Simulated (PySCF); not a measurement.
```xyz
13
charge 0, multiplicity 1
C    -0.5778   -0.9433   -0.7036
C     0.1996    0.3066   -0.3245
C    -0.6444    1.2882    0.4793
As    1.8875   -0.0612    0.6678
H     0.0269   -1.6395   -1.3034
H    -1.4748   -0.6826   -1.2923
H    -0.9178   -1.4843    0.1946
H     0.5449    0.8107   -1.2444
H    -1.5475    1.5773   -0.0836
H    -0.0918    2.2089    0.7216
H    -0.9810    0.8398    1.4290
H     2.3413   -1.2124   -0.2274
H     1.2434   -1.0218    1.6678
```

Describe the molecule in this file.

Formula C₃H₉As. SMILES: `CC(C)[AsH2]`. It has no ring. The point group is C1. Coordination: 3 C tetrahedral; 1 As trigonal pyramidal.

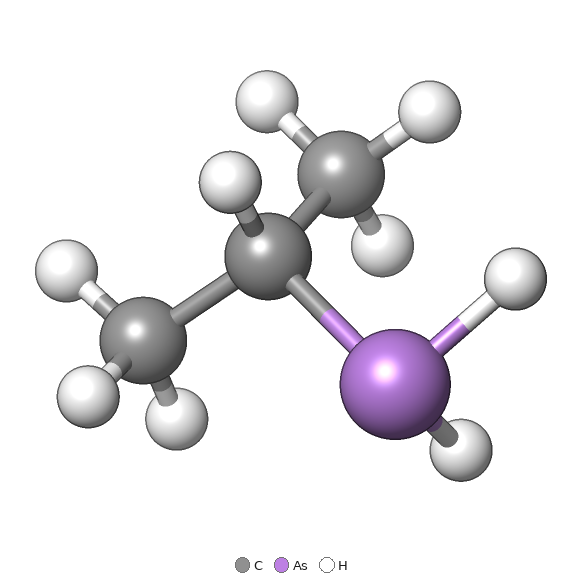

The picture comes from a calculation with PySCF.

The PySCF run behind this (13 atoms in its input) took 14 s (wall time) on one thread of Arm Neoverse V2, with a peak memory of 0.48 GiB. The host was shared with other jobs, which can slow a run.
